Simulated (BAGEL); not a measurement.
**H2O (water): a chain of runs**

Wanted: a single-point energy (HF/cc-pVDZ), then the energy (NEVPT2(2,2)/cc-pVDZ), then the energy (CASPT2(2,2)/cc-pVDZ) of H2O (water). 

The calculation is run with BAGEL 1.2.2.

### Step 1. The molecule

The species is H2O (3 atoms), meant as a singlet with charge 0. SMILES: `O`. The O1–H2 distance was set to 1.535 Å, away from the relaxed value. At this shape a bond of the SMILES string is far longer than usual.

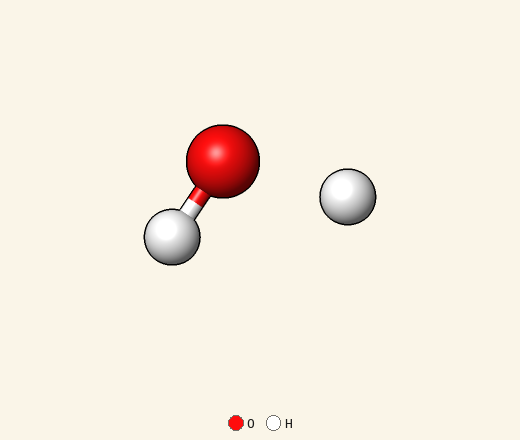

The structure, seen from a chosen angle (oxygen red, hydrogen white).

### Step 2. The energy at HF/cc-pVDZ (density fitting with svp-jkfit) (run 1)

The input, hf.json:

```json
{ "bagel" : [

{
  "title" : "molecule",
  "basis" : "cc-pvdz.json",
  "df_basis" : "svp-jkfit",
  "angstrom" : "true",
  "geometry" : [
    { "atom" : "O", "xyz" : [      -0.764222,      -0.008721,      -0.414141 ] },
    { "atom" : "H", "xyz" : [       0.466500,       0.548400,       0.315300 ] },
    { "atom" : "H", "xyz" : [      -0.625322,      -0.957521,      -0.448241 ] }
  ]
},

{ "title" : "hf" },

{ "title" : "print", "file" : "orbitals.molden", "orbitals" : "true" }

]}
```

The basis set cc-pVDZ is read from a file made from the Basis Set Exchange's data (not shown).

Launch:

```sh
BAGEL_NUM_THREADS=1 BAGEL hf.json > hf.out
```

The program printed:

```text
* using 1 threads per process

  ===============================================================
  ===============================================================

  *** Geometry ***

  { "atom" : "O", "xyz" : [     -1.444170,     -0.016480,     -0.782613 ] },
  { "atom" : "H", "xyz" : [      0.881557,      1.036326,      0.595831 ] },
  { "atom" : "H", "xyz" : [     -1.181687,     -1.809452,     -0.847053 ] },

  Number of auxiliary basis functions:      113

  Since a DF basis is specified, we compute 2- and 3-index integrals:
    o Being stored without compression. Storage requirement is 0.001 GB

  Number of basis functions:       24
  Number of electrons      :       10

    * METHOD: MOLECULE                             0.02

  *** RHF ***

  === Nuclear Repulsion ===
     7.4325897834

      * DIIS with orbital gradients will be used.

  === RHF iteration (cc-pvdz.json) ===
      0        -75.67554557          0.05525604           0.00
      1        -75.76589572          0.04663155           0.00
      2        -75.89350937          0.00357304           0.00
      3        -75.89520388          0.00104490           0.00
      4        -75.89536414          0.00022949           0.00
      5        -75.89537119          0.00006236           0.00
      6        -75.89537157          0.00001100           0.00
      7        -75.89537158          0.00000414           0.00
      8        -75.89537158          0.00000116           0.00
      9        -75.89537158          0.00000062           0.00
     10        -75.89537158          0.00000018           0.00
     11        -75.89537158          0.00000003           0.00
     12        -75.89537158          0.00000001           0.00
    * SCF iteration converged.

    * Permanent dipole moment:
           (   -0.668985,     0.403889,    -0.315172) a.u.

    * METHOD: HF                                   0.04

    * METHOD: PRINT                                0.01

  ===============================================================
```

It took 0.57 s on 1 thread of AMD EPYC 7R43 (Zen 3), shared host; peak memory 0.14 GiB.

### Step 3. A single-point energy at NEVPT2(2,2)/cc-pVDZ (density fitting with svp-jkfit) (run 2)

The input, input.json:

```json
{ "bagel": [

{
  "title": "molecule",
  "basis": "cc-pvdz.json",
  "df_basis": "svp-jkfit",
  "angstrom": true,
  "geometry": [
    { "atom": "O", "xyz": [   -0.764222,   -0.008721,   -0.414141 ] },
    { "atom": "H", "xyz": [    0.466500,    0.548400,    0.315300 ] },
    { "atom": "H", "xyz": [   -0.625322,   -0.957521,   -0.448241 ] }
  ]
},
{
  "title": "hf"
},
{
  "title": "nevpt2",
  "nstate": 1,
  "nact": 2,
  "nclosed": 4,
  "active": [5, 6],
  "maxiter": 200,
  "natocc": true,
  "ncore": 1
},
{
  "title": "print",
  "file": "orbitals.molden",
  "orbitals": true
}

]}
```

The basis set cc-pVDZ is read from a file made from the Basis Set Exchange's data (not shown).

Launch:

```sh
BAGEL_NUM_THREADS=1 BAGEL input.json > input.out
```

The program printed:

```text
* using 1 threads per process

  ===============================================================
  ===============================================================

  *** Geometry ***

  { "atom" : "O", "xyz" : [     -1.444170,     -0.016480,     -0.782613 ] },
  { "atom" : "H", "xyz" : [      0.881557,      1.036326,      0.595831 ] },
  { "atom" : "H", "xyz" : [     -1.181687,     -1.809452,     -0.847053 ] },

  Number of auxiliary basis functions:      113

  Since a DF basis is specified, we compute 2- and 3-index integrals:
    o Being stored without compression. Storage requirement is 0.001 GB

  Number of basis functions:       24
  Number of electrons      :       10

    * METHOD: MOLECULE                             0.02

  *** RHF ***

  === Nuclear Repulsion ===
     7.4325897834

      * DIIS with orbital gradients will be used.

  === RHF iteration (cc-pvdz.json) ===
      0        -75.67554557          0.05525604           0.00
      1        -75.76589572          0.04663155           0.00
      2        -75.89350937          0.00357304           0.00
      3        -75.89520388          0.00104490           0.00
      4        -75.89536414          0.00022949           0.00
      5        -75.89537119          0.00006236           0.00
      6        -75.89537157          0.00001100           0.00
      7        -75.89537158          0.00000414           0.00
      8        -75.89537158          0.00000116           0.00
      9        -75.89537158          0.00000062           0.00
     10        -75.89537158          0.00000018           0.00
     11        -75.89537158          0.00000003           0.00
     12        -75.89537158          0.00000001           0.00
    * SCF iteration converged.

    * Permanent dipole moment:
           (   -0.668985,     0.403889,    -0.315172) a.u.

    * METHOD: HF                                   0.05

    * freezing 1 orbital
  ---------------------------
      CASSCF calculation
  ---------------------------

    ==== Active orbitals : =====
         Orbital 5
         Orbital 6
    ============================

    * nstate   :      1
    * nclosed  :      4
    * nact     :      2
    * nvirt    :     18
  === CASSCF iteration (cc-pvdz.json) ===

    * Using the second-order algorithm

      0  0       -75.92460635     1.61e-02      0.00

      1  0       -75.95352532     4.31e-03      0.01

      2  0       -75.95466854     6.86e-04      0.01

      3  0       -75.95468538     1.89e-04      0.01

      4  0       -75.95468615     6.21e-05      0.01

      5  0       -75.95468621     2.00e-05      0.01

      6  0       -75.95468622     6.35e-06      0.01

      7  0       -75.95468622     1.99e-06      0.01

      8  0       -75.95468622     6.25e-07      0.01

      9  0       -75.95468622     1.95e-07      0.01

     10  0       -75.95468622     6.11e-08      0.01

     11  0       -75.95468622     1.91e-08      0.01

     12  0       -75.95468622     5.96e-09      0.00

    * Second-order optimization converged. *

     guess   0:   closed 1.                   open ..

  === FCI iteration ===

      0  0       -75.89162973     1.05e-01      0.00
      1  0       -75.95317070     1.45e-02      0.00
      2  0 *     -75.95468622     1.28e-15      0.00

     * ci vector, state   0, <S^2> = 0.0000
       2.     0.9575066269
       .2    -0.2884112680

  === DF-NEVPT2 calculation ===

    * 3-index integral transformation done
    * assembly done

      NEVPT2 correlation energy:   -0.1710401763      0.00

          (+0)     -0.1010625354
          (+0)'    -0.0250405631
          (+1)     -0.0080786741
          (+1)'    -0.0000000000
          (+2)     -0.0006367020
          (-1)     -0.0329122266
          (-1)'     0.0000000000
          (-2)     -0.0033094750

      NEVPT2 total energy:        -76.1257263978

    * METHOD: NEVPT2                               0.09

    * METHOD: PRINT                                0.00

  ===============================================================
```

Run time: 0.67 s. Hardware: 1 thread of AMD EPYC 7R43 (Zen 3), shared host; peak memory 0.14 GiB.

### Step 4. The energy at CASPT2(2,2)/cc-pVDZ (density fitting with svp-jkfit) (run 3)

The input, caspt2.json:

```json
{ "bagel" : [

{
  "title" : "molecule",
  "basis" : "cc-pvdz.json",
  "df_basis" : "svp-jkfit",
  "angstrom" : true,
  "geometry" : [
    { "atom" : "O", "xyz" : [   -0.764222,   -0.008721,   -0.414141 ] },
    { "atom" : "H", "xyz" : [    0.466500,    0.548400,    0.315300 ] },
    { "atom" : "H", "xyz" : [   -0.625322,   -0.957521,   -0.448241 ] }
  ]
},
{
  "title" : "hf"
},
{
  "title" : "casscf",
  "nstate" : 1,
  "nact" : 2,
  "nclosed" : 4,
  "active" : [5, 6],
  "maxiter" : 200,
  "natocc" : true
},
{
  "title" : "print",
  "file" : "orbitals.molden",
  "orbitals" : true
},
{
  "title" : "smith",
  "method" : "caspt2",
  "ms" : true,
  "xms" : true,
  "sssr" : true,
  "shift" : 0.2,
  "shift_imag" : true,
  "ncore" : 1
}

]}
```

The basis set cc-pVDZ is read from a file made from the Basis Set Exchange's data (not shown).

Launch:

```sh
BAGEL_NUM_THREADS=1 BAGEL caspt2.json > caspt2.out
```

The program printed:

```text
* using 1 threads per process

  ===============================================================
  ===============================================================

  *** Geometry ***

  { "atom" : "O", "xyz" : [     -1.444170,     -0.016480,     -0.782613 ] },
  { "atom" : "H", "xyz" : [      0.881557,      1.036326,      0.595831 ] },
  { "atom" : "H", "xyz" : [     -1.181687,     -1.809452,     -0.847053 ] },

  Number of auxiliary basis functions:      113

  Since a DF basis is specified, we compute 2- and 3-index integrals:
    o Being stored without compression. Storage requirement is 0.001 GB

  Number of basis functions:       24
  Number of electrons      :       10

    * METHOD: MOLECULE                             0.02

  *** RHF ***

  === Nuclear Repulsion ===
     7.4325897834

      * DIIS with orbital gradients will be used.

  === RHF iteration (cc-pvdz.json) ===
      0        -75.67554557          0.05525604           0.00
      1        -75.76589572          0.04663155           0.00
      2        -75.89350937          0.00357304           0.00
      3        -75.89520388          0.00104490           0.00
      4        -75.89536414          0.00022949           0.00
      5        -75.89537119          0.00006236           0.00
      6        -75.89537157          0.00001100           0.00
      7        -75.89537158          0.00000414           0.00
      8        -75.89537158          0.00000116           0.00
      9        -75.89537158          0.00000062           0.00
     10        -75.89537158          0.00000018           0.00
     11        -75.89537158          0.00000003           0.00
     12        -75.89537158          0.00000001           0.00
    * SCF iteration converged.

    * Permanent dipole moment:
           (   -0.668985,     0.403889,    -0.315172) a.u.

    * METHOD: HF                                   0.03

  ---------------------------
      CASSCF calculation
  ---------------------------

    ==== Active orbitals : =====
         Orbital 5
         Orbital 6
    ============================

    * nstate   :      1
    * nclosed  :      4
    * nact     :      2
    * nvirt    :     18
  === CASSCF iteration (cc-pvdz.json) ===

    * Using the second-order algorithm

      0  0       -75.92460635     1.61e-02      0.00

      1  0       -75.95352532     4.31e-03      0.01

      2  0       -75.95466854     6.86e-04      0.01

      3  0       -75.95468538     1.89e-04      0.01

      4  0       -75.95468615     6.21e-05      0.01

      5  0       -75.95468621     2.00e-05      0.01

      6  0       -75.95468622     6.35e-06      0.01

      7  0       -75.95468622     1.99e-06      0.01

      8  0       -75.95468622     6.25e-07      0.01

      9  0       -75.95468622     1.95e-07      0.01

     10  0       -75.95468622     6.11e-08      0.01

     11  0       -75.95468622     1.91e-08      0.01

     12  0       -75.95468622     5.96e-09      0.01

    * Second-order optimization converged. *

     guess   0:   closed 1.                   open ..

  === FCI iteration ===

      0  0       -75.89162973     1.05e-01      0.00
      1  0       -75.95317070     1.45e-02      0.00
      2  0 *     -75.95468622     1.28e-15      0.00

     * ci vector, state   0, <S^2> = 0.0000
       2.     0.9575066269
       .2    -0.2884112680

    * METHOD: CASSCF                               0.08

    * METHOD: PRINT                                0.00

  === SMITH program ===

    * freezing 1 orbital

    * Approximate memory requirement for SMITH calulation per MPI process:
      o Storage requirement for T-amplitude, lambda, and residual is 0.00 GB
      o Storage requirement for MO integrals is 0.00 GB
    * Calculating and saving rdm4f

    * Zeroth order energy : state  0       -0.8254528193

    * CASPT2 iteration is performed using orthogonal basis

      -------------------------------------------  CASPT2 iteration  ---------------------------------------------------
       #      aibj      arbs      arbi      airj      risj      airs      arst      rist         Etot      error   time
      ------------------------------------------------------------------------------------------------------------------

       0  -0.10087  -0.00398  -0.03349  -0.00827  -0.00082  -0.02394  -0.00000  -0.00000   -0.1713731  0.0029364   0.01
       1  -0.10091  -0.00399  -0.03355  -0.00830  -0.00085  -0.02411  -0.00000  -0.00000   -0.1717186  0.0002931   0.01
       2  -0.10091  -0.00399  -0.03355  -0.00830  -0.00085  -0.02412  -0.00000  -0.00000   -0.1717226  0.0000543   0.00
       3  -0.10091  -0.00399  -0.03355  -0.00830  -0.00085  -0.02412  -0.00000  -0.00000   -0.1717227  0.0000090   0.00
       4  -0.10091  -0.00399  -0.03355  -0.00830  -0.00085  -0.02412   0.00000  -0.00000   -0.1717227  0.0000012   0.01
       5  -0.10091  -0.00399  -0.03355  -0.00830  -0.00085  -0.02412   0.00000  -0.00000   -0.1717227  0.0000002   0.00

      ------------------------------------------------------------------------------------------------------------------

    * CASPT2 energy : state  0      -76.1269523520
        w/o shift correction        -76.1264089345
        reference weight              0.9576350894

    * METHOD: SMITH                                0.04

  ===============================================================
```

Run time: 0.67 s. Hardware: 1 thread of AMD EPYC 7R43 (Zen 3), shared host; peak memory 0.14 GiB.

### Step 5. Outcome

| quantity | value |
| --- | --- |
| run 1, HF/cc-pVDZ: total energy | -75.89537 Eh |
| run 1, HF/cc-pVDZ: dipole moment | 2.14 D |
| run 1, HF/cc-pVDZ: HOMO energy | -13.12 eV |
| run 1, HF/cc-pVDZ: LUMO energy | 1.90 eV |
| run 1, HF/cc-pVDZ: HOMO–LUMO gap | 15.02 eV |
| run 2, NEVPT2(2,2)/cc-pVDZ: total energy | -76.12573 Eh |
| run 3, CASPT2(2,2)/cc-pVDZ: total energy | -76.12695 Eh |
